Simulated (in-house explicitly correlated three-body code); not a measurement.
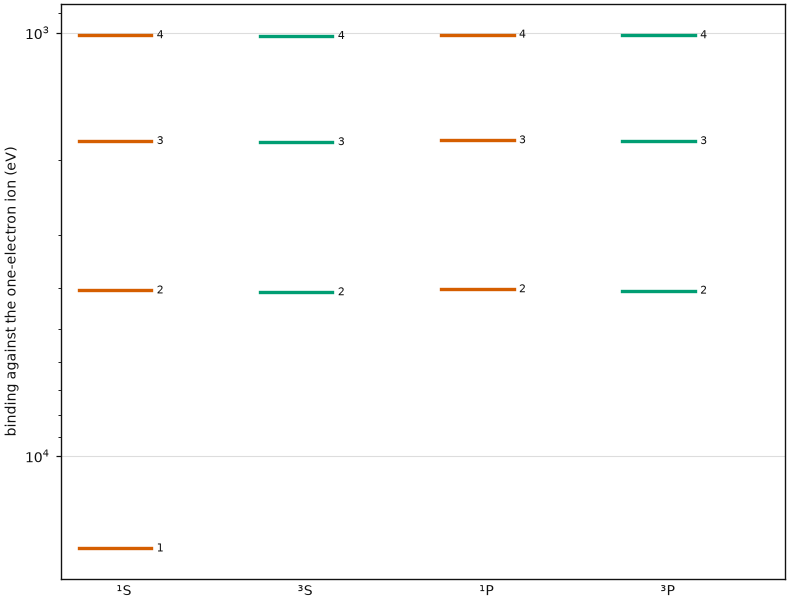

Two electrons around a point charge Z = 35.491. Computed variationally in 260 exponentially correlated functions with an in-house code, non-relativistic, converged to about 10⁻⁸ of the energy. The plot shows the bound S and P states that converged, by term and principal number n, on a logarithmic scale of binding.

Q: Describe the level scheme.

A: The ground state is bound by 16.54 keV. The n = 2 states drawn run, from the deepest, 2 ³S (4104 eV), 2 ³P (4068 eV), 2 ¹S (4064 eV), 2 ¹P (4038 eV). Exchange puts 2 ³S below 2 ¹S by 40.6 eV and 2 ³P below 2 ¹P by 30.7 eV. Quantum defects n − (Z − 1)/√(2 E(binding)): 2 ³S 0.014, 2 ³P 0.005, 2 ¹S 0.004, 2 ¹P −0.002.

Run time: the run behind this took 68 s of wall time on one thread of Arm Neoverse N1. The host was shared with other jobs.
